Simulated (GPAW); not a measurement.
# Calculation of the molecule and its ions of C₂H₇Si

The run: calculation of the molecule and its ions of C₂H₇Si, multiplicity 2, SMILES [CH2]C[SiH3]. Method and program: PBE/real-space grid, UKS, scalar-relativistic datasets (GPAW 26.7.0).

The geometry comes from this level: GFN2-xTB.

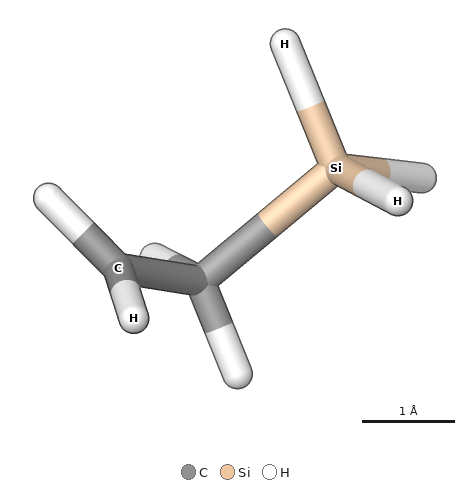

*The structure as given in the input (stick view, seen at a tilt).*

Bond lengths as drawn: C–C 1.45 Å, C–H 1.07 to 1.09 Å, C–Si 1.94 Å and H–Si 1.46 to 1.47 Å.

The input (C2H7Si_ipea.py):
```python
from ase.io import read
from gpaw import GPAW

# Atomic positions
molecule = read('C2H7Si.sdf')
molecule.center(vacuum=4.5)

energies = {}
for name, charge, unpaired in [('neutral', 0, 1), ('oxidised', 1, 0)]:
    molecule.set_initial_magnetic_moments([unpaired / len(molecule)] * len(molecule))
    dft = GPAW(mode='fd',
               h=0.25,
               xc='PBE',
               charge=charge,
               occupations={'name': 'fermi-dirac', 'width': 0.01, 'fixmagmom': unpaired > 0},
               maxiter=100,
               symmetry='off',
               txt=f'{name}.txt')
    molecule.calc = dft
    energies[name] = molecule.get_potential_energy()
    print(f'{name:10} {energies[name]:12.5f} eV')

ip = energies['oxidised'] - energies['neutral']
print(f'Vertical IP = {ip:.3f} eV')
```

File C2H7Si.sdf:
```

     RDKit          3D

 10  9  0  0  0  0  0  0  0  0999 V2000
   -0.7487    0.5877   -1.1515 C   0  0  0  0  0  3  0  0  0  0  0  0
   -0.7802   -0.2132    0.0602 C   0  0  0  0  0  0  0  0  0  0  0  0
    1.0219   -0.2794    0.7746 Si  0  0  0  0  0  4  0  0  0  0  0  0
   -0.4891    0.1447   -2.0930 H   0  0  0  0  0  0  0  0  0  0  0  0
   -0.8347    1.6556   -1.1032 H   0  0  0  0  0  0  0  0  0  0  0  0
   -1.1032   -1.2352   -0.1355 H   0  0  0  0  0  0  0  0  0  0  0  0
   -1.4294    0.2220    0.8192 H   0  0  0  0  0  0  0  0  0  0  0  0
    1.4413    1.0912    1.0620 H   0  0  0  0  0  0  0  0  0  0  0  0
    1.8814   -0.8943   -0.2352 H   0  0  0  0  0  0  0  0  0  0  0  0
    1.0408   -1.0791    2.0024 H   0  0  0  0  0  0  0  0  0  0  0  0
  2  1  1  0
  3  2  1  0
  4  1  1  0
  5  1  1  0
  6  2  1  0
  7  2  1  0
  8  3  1  0
  9  3  1  0
 10  3  1  0
M  RAD  1   1   2
M  END
$$$$
```

Hardware: 1 thread of Arm Neoverse V2, 24 GiB of memory available, shared host.

Launched with:
```bash
python3 -u C2H7Si_ipea.py | tee C2H7Si_ipea.out
```

Output:
```
neutral       -46.12301 eV
oxidised      -38.51149 eV
Vertical IP = 7.612 eV
```

Key numbers:

| quantity | value |
| --- | --- |
| outcome | converged |
| ionisation energy | 7.61 eV |
| wall time | 31 s |
| peak memory | 0.57 GiB |

Notes:

On so coarse a grid the energy depends on the position of the molecule, which gives spurious forces.
